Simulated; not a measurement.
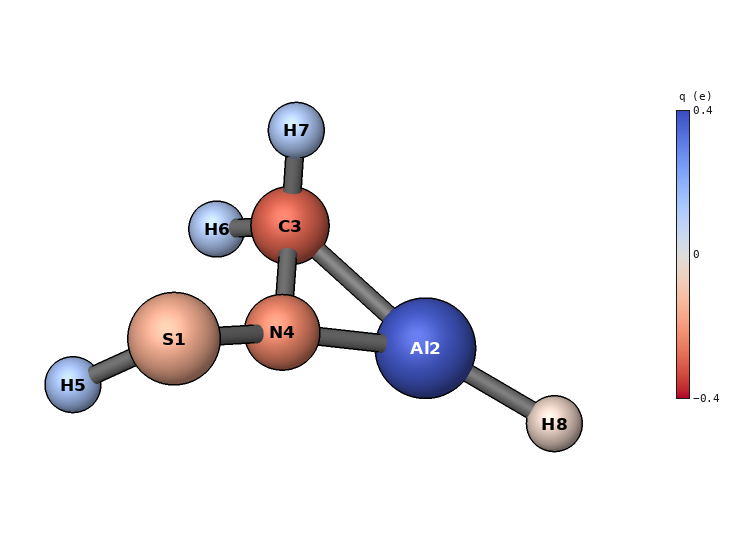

Atoms are coloured by their Mulliken charges. Computed geometry: PBE0-D4/def2-TZVP optimisation. No frequency run is at hand to confirm it as a minimum. Properties computed with RKS PBE0-D4/def2-TZVP.

Which atom carries the highest charge (most positive or least negative)?

Al2 (0.37 e).

And the lowest?

C3 (−0.29 e).

List the Mulliken charges.

```tsv
atom	value (e)
S1	−0.15
Al2	0.37
C3	−0.29
N4	−0.24
H5	0.13
H6	0.11
H7	0.11
H8	−0.05
```

Mulliken values depend strongly on the basis set and can even reverse the polarity of a bond.

The PBE0-D4/def2-TZVP run behind this (8 atoms in its input) needed 34 s on 2 threads of AMD EPYC 7B13. The host was shared, so the time is rough. The program was a development build.
